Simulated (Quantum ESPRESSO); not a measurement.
# Pb (Lead): electron-phonon coupling

Wanted: the coupling constant λ of Pb (Lead) at ambient pressure.

Program: Quantum ESPRESSO 7.5. Level of theory: DFT PBE, scalar-relativistic, plane waves, PseudoDojo norm-conserving pseudopotentials. Results are calculated unless marked as measured.

### 1. Starting point

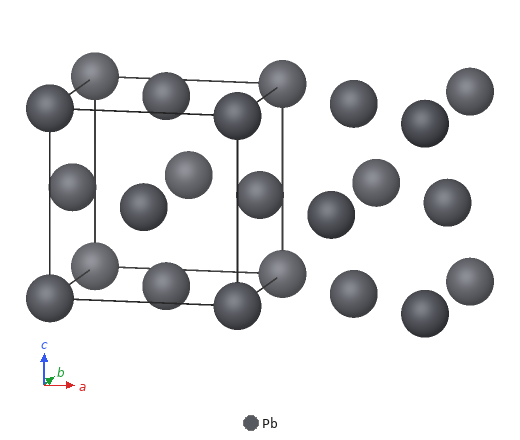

Start, viewed slightly off an axis; lead dark grey. 2×1×1 cells are drawn. This picture shows the conventional cell, with its axes. Some periodic images of atoms are drawn too.

As a file:

```cif
data_structure
_symmetry_space_group_name_H-M 'P 1'
_symmetry_Int_Tables_number 1
_cell_length_a 3.5002
_cell_length_b 3.5002
_cell_length_c 3.5002
_cell_angle_alpha 60.000
_cell_angle_beta 60.000
_cell_angle_gamma 60.000
_cell_volume 30.32
loop_
_atom_site_label
_atom_site_type_symbol
_atom_site_fract_x
_atom_site_fract_y
_atom_site_fract_z
_atom_site_occupancy
Pb1 Pb 0.00000 0.00000 0.00000 1
```

### 2. A probe with smearing

A cheap run with smearing and empty bands tells whether the crystal has a gap, which decides between fixed occupations and smearing later on.

probe.in

```
 &control
    calculation='scf',
    prefix='x',
    outdir='./tmp',
    pseudo_dir='./pseudo',
    tprnfor=.true.,
    tstress=.true.,
    verbosity='high',
 /
 &system
    ibrav=0,
    nat=1,
    ntyp=1,
    ecutwfc=62.0,
    occupations='smearing',
    smearing='gaussian',
    degauss=0.01,
 /
 &electrons
    conv_thr=1.0d-07,
    mixing_beta=0.7,
    electron_maxstep=100,
 /
ATOMIC_SPECIES
 Pb    207.2000  Pb.upf
CELL_PARAMETERS angstrom
     0.000000000    2.475020000    2.475020000
     2.475020000    0.000000000    2.475020000
     2.475020000    2.475020000    0.000000000
ATOMIC_POSITIONS crystal
 Pb     0.000000000   0.000000000   0.000000000
K_POINTS automatic
 6 6 6 0 0 0
```

On the command line:

```
> OMP_NUM_THREADS=1 mpirun -n 4 pw.x -nk 4 -in probe.in > probe.out
```

Log:

```text
[banners, grids, parts of the stress and lines that vanish by symmetry left out]
Program PWSCF v.7.5
     Message from routine setup:
     using ibrav=0 with symmetry is DISCOURAGED, use correct ibrav instead
[...]
kinetic-energy cutoff     =      62.0000  Ry
     charge density cutoff     =     248.0000  Ry
     scf convergence threshold =      1.0E-07
[...]
Exchange-correlation= PBE
                           (   1   4   3   4   0   0   0)
[...]
48 Sym. Ops., with inversion, found
[...]
(     0          1          0      )
                  (     0          0          1      )
[...]
( -0.0000000  1.0000000  0.0000000 )
                  ( -0.0000000  0.0000000  1.0000000 )
[...]
(     1          0         -1      )
                  (     0          0         -1      )
[...]
(  1.0000000 -0.0000000 -0.0000000 )
                  (  0.0000000 -1.0000000 -0.0000000 )
[...]
(    -1          1          0      )
                  (     0          1         -1      )
[...]
( -1.0000000  0.0000000 -0.0000000 )
                  ( -0.0000000  1.0000000 -0.0000000 )
[...]
number of k points=    16  Gaussian smearing, width (Ry)=  0.0100
[...]
End of self-consistent calculation
[...]
the Fermi energy is    11.5557 ev
!    total energy              =    -140.75771777 Ry
[...]
convergence has been achieved in   4 iterations
[...]
atom    1 type  1   force =     0.00000000    0.00000000    0.00000000
[...]
Total force =     0.000000     Total SCF correction =     0.000000
[...]
total   stress  (Ry/bohr**3)                   (kbar)     P=       33.28
[...]
XML data file, charge density, pseudopotentials, collected wavefunctions

   JOB DONE.
```

Elapsed: 1.5 s, on 4 MPI ranks of Arm Neoverse V2, shared host.

Read from the output:

```
volume per atom   : 30.32 Å³
pressure          : 3.328 GPa
gap on the k-mesh : 0 eV
```

No gap opens on this mesh, so smearing is kept; the start stands at 3.3 GPa.

### 3. Relaxing the cell and atoms

The relaxation runs at a cutoff a fifth above that of the response, since stress converges more slowly with the basis than frequencies do. Forces and stress are brought to rest with tight thresholds.

relax.in

```
 &control
    calculation='vc-relax',
    prefix='x',
    outdir='./tmp',
    pseudo_dir='./pseudo',
    tprnfor=.true.,
    tstress=.true.,
    forc_conv_thr=2.0d-05,
    etot_conv_thr=1.0d-07,
    nstep=40,
 /
 &system
    ibrav=0,
    nat=1,
    ntyp=1,
    ecutwfc=74,
    occupations='smearing',
    smearing='mv',
    degauss=0.02,
 /
 &electrons
    conv_thr=1.0d-11,
    mixing_beta=0.7,
    electron_maxstep=100,
 /
 &ions
 /
 &cell
    press_conv_thr=0.2,
 /
ATOMIC_SPECIES
 Pb    207.2000  Pb.upf
CELL_PARAMETERS angstrom
     0.000000000    2.475020000    2.475020000
     2.475020000    0.000000000    2.475020000
     2.475020000    2.475020000    0.000000000
ATOMIC_POSITIONS crystal
 Pb     0.000000000   0.000000000   0.000000000
K_POINTS automatic
 12 12 12 0 0 0
```

On the command line:

```
> OMP_NUM_THREADS=1 mpirun -n 4 pw.x -nk 4 -in relax.in > relax.out
```

Log:

```text
[banners, grids, parts of the stress and lines that vanish by symmetry left out]
[banner, memory and clock lines left out]
Program PWSCF v.7.5

[...]
kinetic-energy cutoff     =      74.0000  Ry
     charge density cutoff     =     296.0000  Ry
     scf convergence threshold =      1.0E-11
[...]
energy convergence thresh.=      1.0E-07
     force convergence thresh. =      2.0E-05
     press convergence thresh. =      2.0E-01
     Exchange-correlation= PBE
                           (   1   4   3   4   0   0   0)
[...]
48 Sym. Ops., with inversion, found
[...]
number of k points=    72  Marzari-Vanderbilt smearing, width (Ry)=  0.0200
[...]
End of self-consistent calculation
[...]
the Fermi energy is    11.4806 ev
!    total energy              =    -140.76419813 Ry
[...]
convergence has been achieved in   7 iterations
[...]
atom    1 type  1   force =     0.00000000    0.00000000    0.00000000
     Total force =     0.000000     Total SCF correction =     0.000000
[...]
total   stress  (Ry/bohr**3)                   (kbar)     P=       26.82
[...]
number of bfgs steps    =   0
[...]
CELL_PARAMETERS (angstrom)
[...]
ATOMIC_POSITIONS (crystal)
Pb               0.0000000000        0.0000000000        0.0000000000
[...]
New effective cutoffs (rho, wfc):  293.29   73.32
[...]
End of self-consistent calculation
[...]
the Fermi energy is    11.2724 ev
!    total energy              =    -140.76464536 Ry
[...]
convergence has been achieved in   5 iterations
[...]
atom    1 type  1   force =     0.00000000    0.00000000    0.00000000
     Total force =     0.000000     Total SCF correction =     0.000000
[...]
total   stress  (Ry/bohr**3)                   (kbar)     P=       20.05
[...]
number of bfgs steps    =   1
[...]
CELL_PARAMETERS (angstrom)
[...]
ATOMIC_POSITIONS (crystal)
Pb               0.0000000000        0.0000000000        0.0000000000
[...]
New effective cutoffs (rho, wfc):  290.38   72.60
[...]
End of self-consistent calculation
[...]
the Fermi energy is    11.0479 ev
!    total energy              =    -140.76499610 Ry
[...]
convergence has been achieved in   6 iterations
[...]
atom    1 type  1   force =     0.00000000    0.00000000    0.00000000
     Total force =     0.000000     Total SCF correction =     0.000000
[...]
total   stress  (Ry/bohr**3)                   (kbar)     P=       13.09
[...]
number of bfgs steps    =   2
[...]
CELL_PARAMETERS (angstrom)
[...]
ATOMIC_POSITIONS (crystal)
Pb               0.0000000000        0.0000000000        0.0000000000
[...]
New effective cutoffs (rho, wfc):  286.10   71.53
[...]
End of self-consistent calculation
[...]
the Fermi energy is    10.7195 ev
!    total energy              =    -140.76526071 Ry
[...]
convergence has been achieved in   6 iterations
[...]
atom    1 type  1   force =     0.00000000    0.00000000    0.00000000
     Total force =     0.000000     Total SCF correction =     0.000000
[...]
total   stress  (Ry/bohr**3)                   (kbar)     P=        3.52
[...]
number of bfgs steps    =   3
[...]
CELL_PARAMETERS (angstrom)
[...]
ATOMIC_POSITIONS (crystal)
Pb               0.0000000000        0.0000000000        0.0000000000
[...]
New effective cutoffs (rho, wfc):  284.52   71.13
[...]
End of self-consistent calculation
[...]
the Fermi energy is    10.5987 ev
!    total energy              =    -140.76528322 Ry
[...]
convergence has been achieved in   6 iterations
[...]
atom    1 type  1   force =     0.00000000    0.00000000    0.00000000
     Total force =     0.000000     Total SCF correction =     0.000000
[...]
total   stress  (Ry/bohr**3)                   (kbar)     P=        0.18
[...]
number of bfgs steps    =   4
[...]
CELL_PARAMETERS (angstrom)
[...]
ATOMIC_POSITIONS (crystal)
Pb               0.0000000000        0.0000000000        0.0000000000
[...]
New effective cutoffs (rho, wfc):  284.43   71.11
[...]
End of self-consistent calculation
[...]
the Fermi energy is    10.5921 ev
!    total energy              =    -140.76528328 Ry
[...]
convergence has been achieved in   4 iterations
[...]
atom    1 type  1   force =     0.00000000    0.00000000    0.00000000
     Total force =     0.000000     Total SCF correction =     0.000000
[...]
total   stress  (Ry/bohr**3)                   (kbar)     P=        0.00
[...]
bfgs converged in   6 scf cycles and   5 bfgs steps
[...]
End of BFGS Geometry Optimization
     Final enthalpy           =    -140.7652832785 Ry
     File ./tmp/x.bfgs deleted, as requested
[...]
CELL_PARAMETERS (angstrom)
[...]
ATOMIC_POSITIONS (crystal)
Pb               0.0000000000        0.0000000000        0.0000000000
[...]
Final scf calculation at the relaxed structure.
[...]
kinetic-energy cutoff     =      74.0000  Ry
     charge density cutoff     =     296.0000  Ry
     scf convergence threshold =      1.0E-13
[...]
press convergence thresh. =      2.0E-01
     Exchange-correlation= PBE
                           (   1   4   3   4   0   0   0)
[...]
48 Sym. Ops., with inversion, found
[...]
number of k points=    72  Marzari-Vanderbilt smearing, width (Ry)=  0.0200
[...]
c_bands:  1 eigenvalues not converged
     c_bands:  1 eigenvalues not converged
     c_bands:  1 eigenvalues not converged
     c_bands:  1 eigenvalues not converged
     c_bands:  1 eigenvalues not converged
     c_bands:  1 eigenvalues not converged
[...]
End of self-consistent calculation
[...]
the Fermi energy is    10.5921 ev
!    total energy              =    -140.76528541 Ry
[...]
convergence has been achieved in   9 iterations
[...]
atom    1 type  1   force =     0.00000000    0.00000000    0.00000000
     Total force =     0.000000     Total SCF correction =     0.000000
[...]
total   stress  (Ry/bohr**3)                   (kbar)     P=       -0.03
[...]
XML data file, charge density, pseudopotentials, collected wavefunctions
```

It took 34 s on 4 MPI ranks; 2.2 min of CPU time.

Step by step:

```tsv
step	energy less that of the first step (eV)	largest force (eV/Å)	pressure (GPa)	volume (Å³)
1	0.0000	0.0000	2.68	30.32
2	-0.0061	0.0000	2.00	30.74
3	-0.0109	0.0000	1.31	31.20
4	-0.0145	0.0000	0.35	31.90
5	-0.0148	0.0000	0.02	32.17
6	-0.0148	0.0000	0.00	32.19
7	-0.0148	0.0000	0.00	32.19
```

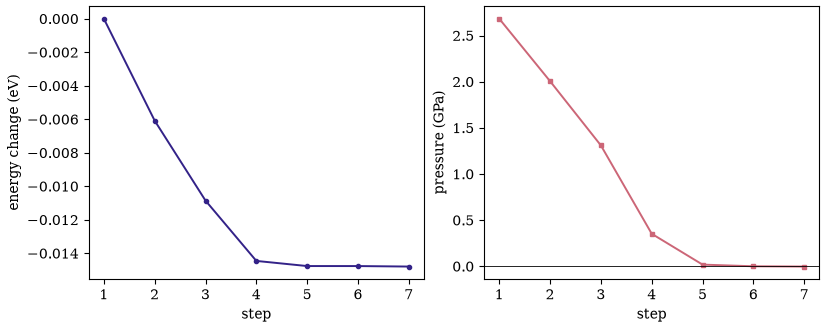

Energy and pressure along the relaxation.

```tsv
conventional cell, symmetrised	before	after	change
a (Å)	4.950	5.049	+2.0 %
b (Å)	4.950	5.049	+2.0 %
c (Å)	4.950	5.049	+2.0 %
volume (Å³/atom)	30.32	32.19	+6.1 %
```

The relaxed structure:

```xyz
1
Lattice="0.0000 2.5247 2.5247 2.5247 0.0000 2.5247 2.5247 2.5247 0.0000" Properties=species:S:1:pos:R:3 pbc="T T T"
Pb    0.0000    0.0000    0.0000
```

The last row of the table of steps is pw.x's closing run on a basis chosen anew for the final cell, so its energy can jump.

Numbers from this step:

| Property | Result |
| --- | --- |
| volume per atom | 32.19 Å³ |
| pressure | -0.003000 GPa |

The volume changes by +6.1 % from the cell with which this run began.

### 4. Self-consistent run for the response

Perturbation theory inherits every error of the wavefunctions, so the threshold is set near the limit of the arithmetic. Smearing stays on, as the first look found no gap above 0.3 eV.

scf.in

```
 &control
    calculation='scf',
    prefix='x',
    outdir='./tmp',
    pseudo_dir='./pseudo',
    tprnfor=.true.,
    tstress=.true.,
 /
 &system
    ibrav=0,
    nat=1,
    ntyp=1,
    ecutwfc=62.0,
    occupations='smearing',
    smearing='mv',
    degauss=0.02,
 /
 &electrons
    conv_thr=1.0d-12,
    mixing_beta=0.7,
    electron_maxstep=100,
 /
ATOMIC_SPECIES
 Pb    207.2000  Pb.upf
CELL_PARAMETERS angstrom
     0.000000000    2.524710909    2.524710909
     2.524710909    0.000000000    2.524710909
     2.524710909    2.524710909    0.000000000
ATOMIC_POSITIONS crystal
 Pb     0.000000000   0.000000000   0.000000000
K_POINTS automatic
 12 12 12 0 0 0
```

On the command line:

```
> OMP_NUM_THREADS=1 mpirun -n 4 pw.x -nk 4 -in scf.in > scf.out
```

Log:

```text
[banners, grids, parts of the stress and lines that vanish by symmetry left out]
[banner, memory and clock lines left out]
Program PWSCF v.7.5

[...]
kinetic-energy cutoff     =      62.0000  Ry
     charge density cutoff     =     248.0000  Ry
     scf convergence threshold =      1.0E-12
[...]
Exchange-correlation= PBE
                           (   1   4   3   4   0   0   0)
[...]
48 Sym. Ops., with inversion, found
[...]
number of k points=    72  Marzari-Vanderbilt smearing, width (Ry)=  0.0200
[...]
End of self-consistent calculation
[...]
the Fermi energy is    10.5921 ev
!    total energy              =    -140.76527168 Ry
[...]
convergence has been achieved in   8 iterations
[...]
atom    1 type  1   force =     0.00000000    0.00000000    0.00000000
     Total force =     0.000000     Total SCF correction =     0.000000
[...]
total   stress  (Ry/bohr**3)                   (kbar)     P=       -0.11
[...]
XML data file, charge density, pseudopotentials, collected wavefunctions
```

The job ended after 5.5 s (4 MPI ranks; 22 s of CPU time).

This step gave:

- pressure: -0.01100 GPa

The cell stands at -0.011 GPa, close enough for phonons.

### 5. Levels on a dense mesh

The coupling is a sum over pairs of states at the Fermi level and needs a much denser mesh than the density does.

scf_fit.in, as its differences from scf.in of step 4:

```diff
@@ -16,5 +16,6 @@
     degauss=0.02,
+    la2F=.true.,
  /
  &electrons
-    conv_thr=1.0d-12,
+    conv_thr=1.0d-10,
     mixing_beta=0.7,
@@ -31,2 +32,2 @@
 K_POINTS automatic
- 12 12 12 0 0 0
+ 36 36 36 0 0 0
```

On the command line:

```
> OMP_NUM_THREADS=1 mpirun -n 4 pw.x -nk 4 -in scf_fit.in > scf_fit.out
```

Log:

```text
[banners, grids, parts of the stress and lines that vanish by symmetry left out]
[banner, memory and clock lines left out]
Program PWSCF v.7.5

[...]
kinetic-energy cutoff     =      62.0000  Ry
     charge density cutoff     =     248.0000  Ry
     scf convergence threshold =      1.0E-10
[...]
Exchange-correlation= PBE
                           (   1   4   3   4   0   0   0)
[...]
48 Sym. Ops., with inversion, found
[...]
number of k points=  1240  Marzari-Vanderbilt smearing, width (Ry)=  0.0200
[...]
c_bands:  1 eigenvalues not converged
     c_bands:  1 eigenvalues not converged
     c_bands:  1 eigenvalues not converged
     c_bands:  1 eigenvalues not converged
[...]
c_bands:  1 eigenvalues not converged
[...]
End of self-consistent calculation
[...]
the Fermi energy is    10.5537 ev
!    total energy              =    -140.76573789 Ry
[...]
convergence has been achieved in   7 iterations
[...]
atom    1 type  1   force =     0.00000000    0.00000000    0.00000000
     Total force =     0.000000     Total SCF correction =     0.000000
[...]
total   stress  (Ry/bohr**3)                   (kbar)     P=       -2.63
[...]
XML data file, charge density, pseudopotentials, collected wavefunctions
```

Wall time 72 s (4 MPI ranks); 4.8 min of CPU time.

This step gave:

```yaml
pressure: -0.263 GPa
```

### 6. Ground state

The run on the dense mesh left its levels for the electron-phonon sums; ph.x needs the ground state on the coarse mesh, so pw.x runs once more in the same folder.

scf.in is that of step 4.

On the command line:

```
> OMP_NUM_THREADS=1 mpirun -n 4 pw.x -nk 4 -in scf.in > scf.out
```

Log:

```text
[banners, grids, parts of the stress and lines that vanish by symmetry left out]
[banner, memory and clock lines left out]
Program PWSCF v.7.5

[...]
kinetic-energy cutoff     =      62.0000  Ry
     charge density cutoff     =     248.0000  Ry
     scf convergence threshold =      1.0E-12
[...]
Exchange-correlation= PBE
                           (   1   4   3   4   0   0   0)
[...]
48 Sym. Ops., with inversion, found
[...]
number of k points=    72  Marzari-Vanderbilt smearing, width (Ry)=  0.0200
[...]
End of self-consistent calculation
[...]
the Fermi energy is    10.5921 ev
!    total energy              =    -140.76527168 Ry
[...]
convergence has been achieved in   8 iterations
[...]
atom    1 type  1   force =     0.00000000    0.00000000    0.00000000
     Total force =     0.000000     Total SCF correction =     0.000000
[...]
total   stress  (Ry/bohr**3)                   (kbar)     P=       -0.11
[...]
XML data file, charge density, pseudopotentials, collected wavefunctions
```

Wall time 5.8 s (4 MPI ranks); 23 s of CPU time.

This step gave:

```yaml
pressure: -0.01100 GPa
```

(Continued in part 2 of 3.)

[Host names and launcher messages were left out of these logs when they were recorded.]

[Logs are printed without paths, hosts, clocks, repeated set-up lines and the standing remarks that a program may print on its own settings, such as how far it seeks lower states.]

[Hosts, paths, dates, database ids (printed as entryN), source tags and the programs' standing remarks are cut or masked in the printed files.]
